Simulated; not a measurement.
# Li3Nb2: one candidate of a structure search

The task: take a trial cell of Li3Nb2 to zero force and stress.

Program: an electronic-structure code. Level of theory: DFT PBE, scalar-relativistic, plane waves, PAW. These are calculated values, not measurements.

1 further run of the same task is left out (it didn't finish).

## Step 1: The starting structure

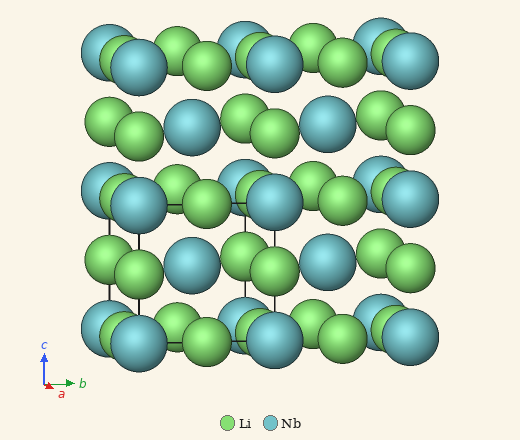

Start, viewed slightly off an axis; lithium green, niobium teal. 1×2×2 cells are drawn. Atoms on the faces are drawn again on the opposite ones.

As a file:

```xyz
5
Lattice="4.0655 0.0000 0.0000 0.0000 4.0655 0.0000 0.0000 0.0000 4.0655" Properties=species:S:1:pos:R:3 pbc="T T T"
Li    2.0328    0.0000    0.0000
Li    0.0000    2.0328    0.0000
Li    0.0000    0.0000    2.0328
Nb    0.0000    0.0000    0.0000
Nb    2.0328    2.0328    2.0328
```

Recipe of the guess: random cell by space group and Wyckoff sites (Pm-3m, No. 221). Lengths come from tabulated atomic sizes and are only a guess.

## Step 2: A first look at the guess

input.yaml reads:

```yaml
crystal:
  lattice:
    - [4.06550238, 0.0, 0.0]
    - [0.0, 4.06550238, 0.0]
    - [0.0, 0.0, 4.06550238]
  atoms:
    - { symbol: Li, position: [0.5, 0.0, 0.0] }
    - { symbol: Li, position: [0.0, 0.5, 0.0] }
    - { symbol: Li, position: [0.0, 0.0, 0.5] }
    - { symbol: Nb, position: [0.0, 0.0, 0.0] }
    - { symbol: Nb, position: [0.5, 0.5, 0.5] }
basis:
  ecutwfc: 420
kpoints:
  mp_grid: { grid: [4, 4, 4] }
hamiltonian:
  xc: pbe
scf:
  occupations: { method: gaussian, width: 0.1 }
  lower_state_search: "off"
output:
  forces: true
  stress: true
  eigenvalues: true
```

Started as:

```console
> dft run input.yaml --threads 1 --pin off --max-ram 2048MiB --backend cpu --events-out ev --progress --plain --runs-dir out
```

Log, cut to the lines that bear on the results:

```text
Warning: RAYON_NUM_THREADS=1 ignored (pool sized by the plan → 1); use --threads N
[...]
Pseudopotentials: kind: paw
Pseudopotential: Li, paw, valence charge 3, recommended cutoff 420 eV (normal), Li.paw
Pseudopotential: Nb, paw, valence charge 13, recommended cutoff 420 eV (normal), Nb.paw
Functional definition: PBE
[...]
Crystal: 5 atoms, lattice volume = 67.196 Å³
Basis set: ecut = 420 eV, 1357 PW (Γ), exchange–correlation on 60×60×60 points (8 copies of the dense FFT grid, shifted against one another)
Bands: 23, of which v1, the nominal top of the filled ones, is band 18 counted from 1 (17 counted from 0)
Symmetry: 48 space group operations
Space group: Pm-3m (ITA 221), of the structure as read, at distance tolerance 4.1e-5 Å
[...]
SCF converged after 6 iterations
Free energy (F): -9708.777448 eV
[...]
E sigma→0 (E₀):  -9708.760295 eV
Entropy (-TS):   -0.034307 eV (-6.861 meV/atom)
Fermi energy:    10.894709 eV
[...]
--- Forces (eV/Å), atoms counted from 1 ---
  atom   1  Li    -0.00000000    -0.00000000    -0.00000000
  atom   2  Li     0.00000000    -0.00000000    -0.00000000
  atom   3  Li     0.00000000    -0.00000000    -0.00000000
  atom   4  Nb    -0.00000000     0.00000000     0.00000000
  atom   5  Nb     0.00000000     0.00000000     0.00000000
[...]
--- Stress (GPa, compression-positive) ---
       18.868894       0.000000       0.000000
        0.000000      18.868894       0.000000
        0.000000       0.000000      18.868894
  P = ⅓ Tr σ = 18.8689 GPa (188.689 kbar)
--- Band table (eV; the first three rows and the last of 10) ---
[... band rows left out ...]
[...]
```

Run time: 1.1 s. Hardware: 1 thread of Arm Neoverse V1, shared host; peak memory 0.29 GiB.

From the probe: pressure 18.9 GPa, largest force 0.00 eV/Å, gap on this mesh none (metal). A cheap, loose relaxation comes first.

(Part 1 of 4 ends here.)
